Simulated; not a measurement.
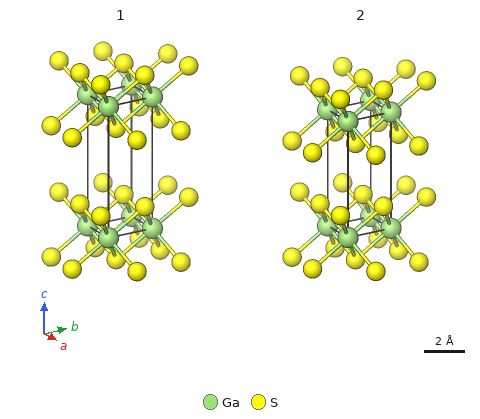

Two geometries of solid GaS$_{2}$ (a generated structure, set up in P-3m1) (coarse preliminary run), drawn at one scale. One is the start of a relaxation, the other its converged end. The picture is a ball-and-stick view of the cell of the calculation, seen slightly off an axis.

Method: DFT PBE, scalar-relativistic, plane waves, PAW. Settings: plane-wave cutoff 420 eV; k-point mesh 6 × 6 × 4; occupations gaussian; smearing width 0.1 eV; no spin polarisation; cell and atoms relaxed; force threshold 0.04 eV/Å; at most 70 steps.

**Which of the two is the end point?**

Structure 1 is the relaxed one. The largest moves relative to the cell, 0.21 Å, are those of S atoms. Ga stays in place. The drawn cell changes as follows: a = b 3.280 → 3.354 Å (+2.3 %), c 5.997 → 6.781 Å (+13.1 %); the volume changes by +18.3 %. Some distances before and after: Ga–S 2.415 → 2.444 Å. The space group stays P-3m1 (No. 164). After 5 accepted moves (6 points after the start) the energy has fallen by 0.110 eV per cell of the calculation. The largest force component goes from 0.04 to 0.00014 eV/Å. Pressure: 4.49 GPa at the start and 0.12 GPa at the end. At 1 point the geometry stayed and the basis and grid were re-selected for the new cell (energy shift of 5.2 meV per cell of the calculation at most each time). Cost: 8.8 s on 1 thread of Intel(R) Xeon(R) Platinum 8488C (Sapphire Rapids) (shared host), peak memory 0.39 GiB.

Limits of the set-up: without a dispersion correction the spacing of layers or molecules that only dispersion holds together is unreliable.
